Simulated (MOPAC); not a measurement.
# CH6BrNOSi (SMILES C[Si](N)(O)Br) at MNDOD (COSMO toluene)

What is the adiabatic singlet–triplet gap of CH6BrNOSi at MNDOD (COSMO toluene)? 

Program for the calculation: MOPAC 23.2.5.

8 further runs of the same task are left out: 1 that didn't finish, 7 set aside as unsound or not needed.

## (1) Starting point

CH6BrNOSi: 11 atoms, total charge 0, spin state singlet. As SMILES, `C[Si](N)(O)Br`. The shape comes from a force field and isn't a relaxed structure. This is one conformer, not always the lowest. The run starts from this shape.

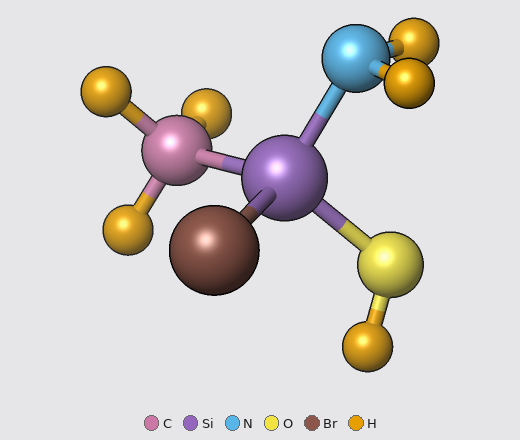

The structure, seen from a chosen angle (carbon pink, silicon purple, nitrogen blue, oxygen yellow, bromine brown, hydrogen amber).

## (2) A geometry optimisation at MNDOD (COSMO toluene)

mol.xyz reads:

```xyz
11

C     -1.463400     0.180300    -0.163300
Si     0.299200     0.194500     0.068700
N      1.087100    -0.671700    -1.136800
O      0.875200    -0.538400     1.449600
Br     1.123000     2.228300     0.067700
H     -1.786400     0.720200    -1.121800
H     -1.989900     0.775100     0.631100
H     -1.891100    -0.769500    -0.196200
H      2.119600    -0.483500    -0.966200
H      1.003000    -1.662100    -0.900100
H      0.689000    -0.030100     2.288000
```

run.mop reads:

```
MNDOD EPS=2.37 CYCLES=200 EF GNORM=1 AUX(PRECISION=9) THREADS=1
mol.xyz

C    0.000000  1    0.000000  1    0.000000  1     0   0   0
Si   1.777859  1    0.000000  1    0.000000  1     1   0   0
N    1.680571  1  111.535807  1    0.000000  1     2   1   0
O    1.666074  1  116.576991  1  243.595307  1     2   1   3
Br   2.194309  1  112.305620  1  120.803861  1     2   1   3
H    1.146535  1  112.620882  1  295.236254  1     1   2   3
H    1.123415  1  111.600509  1  181.066321  1     1   2   3
H    1.042175  1  114.725275  1   57.536672  1     1   2   3
H    1.063287  1  104.414508  1  172.739137  1     3   2   1
H    1.021759  1  107.147908  1  280.852051  1     3   2   1
H    0.997975  1  114.063431  1  288.100334  1     4   2   1
```

On the command line:

```
$ obabel mol.xyz -omopin -xk "MNDOD EPS=2.37 CYCLES=200 EF GNORM=1 AUX(PRECISION=9) THREADS=1" -O run.mop
$ mopac run.mop
```

run.out:

```text
MOPAC v23.2.5
MNDOD CALCULATION RESULTS
[...]
 *  GNORM      - EXIT WHEN GRADIENT NORM DROPS BELOW 1.000
[...]
           Empirical Formula: C H6 N O Si Br  =    11 atoms
      MOLECULAR POINT GROUP   :   C1
[...]
 CYCLE:     1 TIME:   0.020 TIME LEFT:  2.00D  GRAD.:   200.546 HEAT: -95.74756
[...]
 CYCLE:    44 TIME:   0.012 TIME LEFT:  2.00D  GRAD.:     0.978 HEAT: -126.1424
[...]
     SCF FIELD WAS ACHIEVED
[...]
          FINAL HEAT OF FORMATION =       -126.14238 KCAL/MOL =    -527.77974 KJ/MOL
          VAN DER WAALS AREA      =        137.60 SQUARE ANGSTROMS
          DIELECTRIC ENERGY       =         -0.18036 EV
          COSMO AREA              =        137.60 SQUARE ANGSTROMS
          COSMO VOLUME            =        130.20 CUBIC ANGSTROMS
          GRADIENT NORM           =          0.97759          =       0.29475 PER ATOM
          IONIZATION POTENTIAL    =         10.644256 EV
          HOMO LUMO ENERGIES (EV) =        -10.644  0.392
          NO. OF FILLED LEVELS    =         16
          MOLECULAR WEIGHT        =        156.0540         POINT GROUP:  C1
[...]
                             CARTESIAN COORDINATES
   1    C       -0.533108987    -0.534203481    -0.518712549
   2   Si        1.346552242    -0.534203481    -0.518712549
   3    N        2.004138907     1.078477443    -0.518712549
   4    O        2.069859424    -1.368811566    -1.811065963
   5   Br        1.945173733    -1.658379096     1.408723435
   6    H       -0.951918829     0.037245869     0.342957047
   7    H       -0.939857658    -1.572254746    -0.464934181
   8    H       -0.923622352    -0.067635523    -1.455555370
   9    H        2.965461837     1.276960726    -0.731467291
  10    H        1.596877647     1.823692733     0.016826309
  11    H        2.011585254    -2.294003021    -2.000834394
           Empirical Formula: C H6 N O Si Br  =    11 atoms
[...]
              NET ATOMIC CHARGES AND DIPOLE CONTRIBUTIONS
  ATOM NO.   TYPE          CHARGE      No. of ELECS.   s-Pop       p-Pop       d-Pop
    1          C          -0.244597        4.2446     1.25745     2.98715
    2         Si           0.865097        3.1349     0.93939     1.65167     0.54385
    3          N          -0.545397        5.5454     1.50161     4.04378
    4          O          -0.456790        6.4568     1.74465     4.71214
    5         Br          -0.405188        7.4052     1.94751     5.44574     0.01193
    6          H           0.041563        0.9584     0.95844
    7          H           0.041402        0.9586     0.95860
    8          H           0.040676        0.9593     0.95932
    9          H           0.197725        0.8023     0.80228
   10          H           0.193868        0.8061     0.80613
   11          H           0.271642        0.7284     0.72836
 DIPOLE           X         Y         Z       TOTAL
 POINT-CHG.    -0.985     1.413    -2.553     3.080
 HYBRID        -0.116    -0.021     0.262     0.287
 SUM           -1.101     1.392    -2.291     2.898
[...]
 * JOB ENDED NORMALLY *
[...]
```

Run time: 0.53 s. Hardware: 1 thread of Arm Neoverse N1, shared host.

Steps, from the record of the run:

```tsv
step	energy from the first frame kept (eV)
0	0.0000
2	-0.8686
4	-1.0766
6	-1.1699
8	-1.2101
10	-1.2361
12	-1.2563
14	-1.2642
16	-1.2672
18	-1.2722
20	-1.2745
22	-1.2760
24	-1.2767
26	-1.2779
28	-1.2795
30	-1.2836
32	-1.2941
34	-1.3041
36	-1.3122
38	-1.3167
40	-1.3171
42	-1.3176
43	-1.3180
```

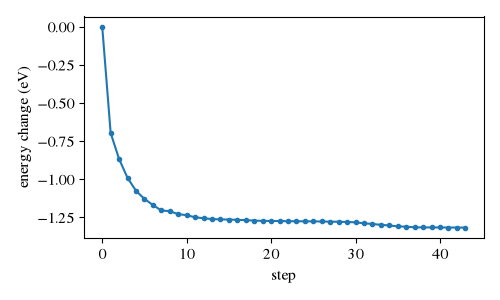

Energy along the run.

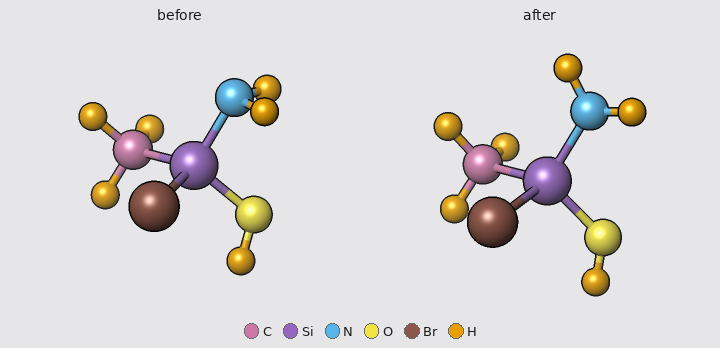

Before and after, at one scale.

After the run. Bond lengths: C1–Si2 1.880 Å, Si2–N3 1.742 Å, Si2–O4 1.700 Å, Si2–Br5 2.310 Å, C1–H6 1.116 Å, C1–H7 1.116 Å, C1–H8 1.117 Å, N3–H9 1.004 Å, N3–H10 1.004 Å, O4–H11 0.946 Å. Some angles: C1–Si2–N3 112.2°, C1–Si2–O4 115.2°, C1–Si2–Br5 105.0°, N3–Si2–O4 107.1°, N3–Si2–Br5 110.7°, O4–Si2–Br5 106.6°, Si2–C1–H6 112.1°, Si2–C1–H7 111.4°, Si2–C1–H8 110.5°, Si2–N3–H9 123.0°.

## (3) The triplet, same level

mol.xyz: that of step 2 with these lines changed.

```diff
@@ -1,3 +1,3 @@
 11
-
+MNDOD optimise
 C     -1.463400     0.180300    -0.163300
```

job.mop reads:

```
MNDOD UHF CYCLES=200 TRIPLET EPS=2.37 GNORM=1 EF AUX(PRECISION=6) THREADS=1
MNDOD optimise

C    0.000000  1    0.000000  1    0.000000  1     0   0   0
Si   1.777859  1    0.000000  1    0.000000  1     1   0   0
N    1.680571  1  111.535807  1    0.000000  1     2   1   0
O    1.666074  1  116.576991  1  243.595307  1     2   1   3
Br   2.194309  1  112.305620  1  120.803861  1     2   1   3
H    1.146535  1  112.620882  1  295.236254  1     1   2   3
H    1.123415  1  111.600509  1  181.066321  1     1   2   3
H    1.042175  1  114.725275  1   57.536672  1     1   2   3
H    1.063287  1  104.414508  1  172.739137  1     3   2   1
H    1.021759  1  107.147908  1  280.852051  1     3   2   1
H    0.997975  1  114.063431  1  288.100334  1     4   2   1
```

On the command line:

```
$ obabel mol.xyz -omopin -xk "MNDOD UHF CYCLES=200 TRIPLET EPS=2.37 GNORM=1 EF AUX(PRECISION=6) THREADS=1" -O job.mop
$ mopac job.mop
```

job.out:

```text
MOPAC v23.2.5
MNDOD CALCULATION RESULTS
[...]
 *  GNORM      - EXIT WHEN GRADIENT NORM DROPS BELOW 1.000
[...]
           Empirical Formula: C H6 N O Si Br  =    11 atoms
      MOLECULAR POINT GROUP   :   C1
[...]
 CYCLE:     1 TIME:   0.285 TIME LEFT:  2.00D  GRAD.:   238.046 HEAT:  9.251732
[...]
 CYCLE:    60 TIME:   0.012 TIME LEFT:  2.00D  GRAD.:     0.677 HEAT: -47.75195
[...]
     SCF FIELD WAS ACHIEVED
[...]
          FINAL HEAT OF FORMATION =        -47.75194 KCAL/MOL =    -199.79411 KJ/MOL
          VAN DER WAALS AREA      =        170.55 SQUARE ANGSTROMS
          DIELECTRIC ENERGY       =         -0.10481 EV
          COSMO AREA              =        170.55 SQUARE ANGSTROMS
          COSMO VOLUME            =        150.89 CUBIC ANGSTROMS
          GRADIENT NORM           =          0.67749          =       0.20427 PER ATOM
          IONIZATION POTENTIAL    =          7.848199 EV
          ALPHA SOMO LUMO (EV)    =         -7.848  2.348
          BETA  SOMO LUMO (EV)    =        -10.348 -3.274
          NO. OF ALPHA ELECTRONS  =         17
          NO. OF BETA  ELECTRONS  =         15
          MOLECULAR WEIGHT        =        156.0540         POINT GROUP:  C1
[...]
              NET ATOMIC CHARGES AND DIPOLE CONTRIBUTIONS
  ATOM NO.   TYPE          CHARGE      No. of ELECS.   s-Pop       p-Pop       d-Pop
    1          C          -0.233880        4.2339     1.26108     2.97280
    2         Si           0.561732        3.4383     1.18473     1.80592     0.44762
    3          N          -0.526632        5.5266     1.51593     4.01070
    4          O          -0.453002        6.4530     1.75282     4.70018
    5         Br           0.000042        7.0000     1.99952     4.99996     0.00048
    6          H           0.020133        0.9799     0.97987
    7          H           0.017342        0.9827     0.98266
    8          H           0.022739        0.9773     0.97726
    9          H           0.173972        0.8260     0.82603
   10          H           0.170570        0.8294     0.82943
   11          H           0.246984        0.7530     0.75302
 DIPOLE           X         Y         Z       TOTAL
 POINT-CHG.     0.225    -0.697     1.034     1.266
 HYBRID        -0.614     0.445    -0.596     0.964
 SUM           -0.389    -0.252     0.438     0.638
[...]
                    (S**2)  =    2.003103
[...]
 * JOB ENDED NORMALLY *
[...]
```

Wall time 1.4 s (1 thread of Arm Neoverse N1, shared host).

Step by step:

```tsv
step	energy from the first frame kept (eV)
0	0.0000
3	-1.0401
6	-1.5680
9	-1.8952
12	-2.0479
15	-2.1313
18	-2.1913
21	-2.2508
24	-2.3441
27	-2.3642
30	-2.3732
33	-2.3828
36	-2.3918
39	-2.4104
42	-2.4235
45	-2.4386
48	-2.4477
51	-2.4514
54	-2.4540
57	-2.4683
59	-2.4719
```

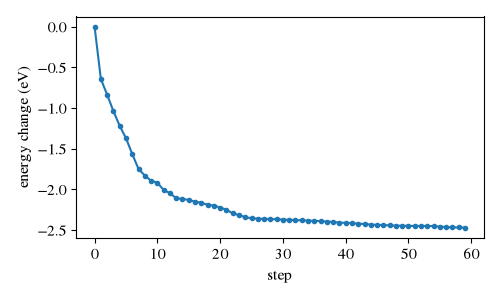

Energy along the run.

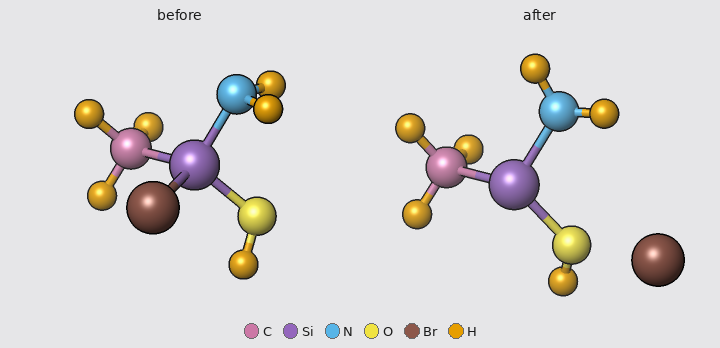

Before and after, at one scale.

After the run. Bond lengths: C1–Si2 1.891 Å, Si2–N3 1.759 Å, Si2–O4 1.710 Å, C1–H6 1.115 Å, C1–H7 1.116 Å, C1–H8 1.116 Å, N3–H9 1.003 Å, N3–H10 1.003 Å, O4–H11 0.945 Å. Some angles: C1–Si2–N3 112.4°, C1–Si2–O4 115.0°, N3–Si2–O4 107.8°, Si2–C1–H6 111.5°, Si2–C1–H7 110.2°, Si2–C1–H8 111.7°, Si2–N3–H9 121.9°, Si2–N3–H10 121.5°, Si2–O4–H11 125.0°, H6–C1–H7 107.6°.

## (4) Summary of results

At MNDOD (COSMO toluene):

| quantity | value |
| --- | --- |
| singlet: dipole moment | 2.90 D |
| singlet: HOMO energy | -10.64 eV |
| singlet: LUMO energy | 0.39 eV |
| singlet: HOMO–LUMO gap | 11.04 eV |
| singlet: heat of formation | -126.1 kcal/mol |
| triplet: dipole moment | 0.64 D |
| triplet: HOMO energy (over α and β) | -7.85 eV |
| triplet: LUMO energy (over α and β) | -3.27 eV |
| triplet: heat of formation | -47.8 kcal/mol |
| triplet: ⟨S²⟩ | 2.003 |
| adiabatic energy of the triplet above the singlet (no zero-point term) | 3.399 eV |

**Reading.** The adiabatic energy of the triplet above the singlet (no zero-point term) is 3.40 eV (78 kcal/mol). The second species lost a bond as it relaxed, so this leads to another structure. The optimisation (singlet) took 43 steps and changed the energy by -1.318 eV. The optimisation (triplet) took 59 steps and changed the energy by -2.472 eV. Bonds broke or formed on the way.
